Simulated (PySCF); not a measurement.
CH6ClFSi, SMILES `[SiH3]F.CCl`.

Computed with PySCF, CAM-B3LYP/def2-SVP, geometry: an unrelaxed start of a pair search. Without diffuse functions Rydberg states are missing, so the states' numbers hold for this basis only.

Geometry (Å), atoms numbered from 1:

```
Si1     -2.1839    0.4305   -0.1671
F2      -1.5891   -0.9368    0.4445
H3      -1.2237    0.8309   -1.1843
H4      -2.2633    1.3447    0.9610
H5      -3.4758    0.0524   -0.7183
C6       1.7756   -1.0617   -0.2973
Cl7      2.1214    0.6297    0.1292
H8       1.9443   -1.6768    0.5823
H9       2.4384   -1.3530   -1.1058
H10      0.7380   -1.1280   -0.6091
```

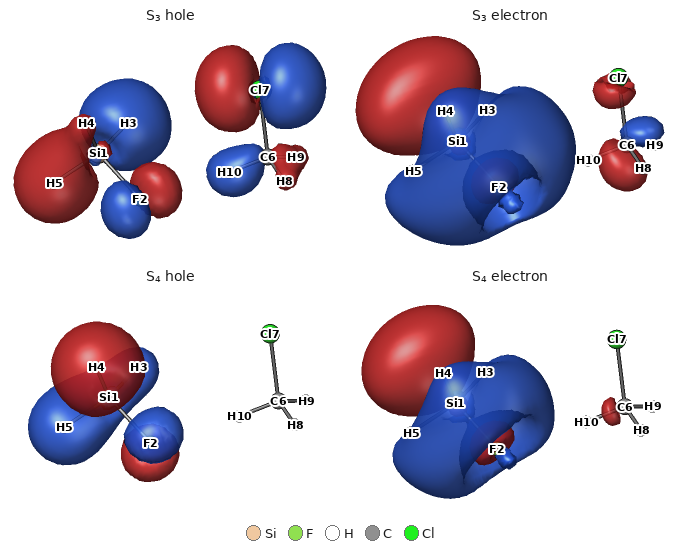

Leading natural transition orbitals (TDA singlet states).

**Describe these excited states.**

By state:
- S₃: 8.31 eV (149 nm), f = 0.009; the leading pair carries 96 %; hole on Cl7 (34 %), Si1 (19 %) and H3 (16 %), electron on Si1 (56 %), F2 (10 %) and H3, H4 and H5 (7 % each); their centroids lie 1.5 Å apart.
- S₄: 8.43 eV (147 nm), f = 0.014; the leading pair carries 99 %; hole on Si1 (31 %), H4 (28 %) and F2 (22 %), electron on Si1 (62 %), F2 (11 %) and H3, H4 and H5 (8 % each); their centroids lie 0.5 Å apart; S₅ lies within 0.1 eV of it.

The PySCF run behind this (10 atoms in its input) took 2 min on one thread of Arm Neoverse V1. The host was shared with other jobs, which can slow a run.
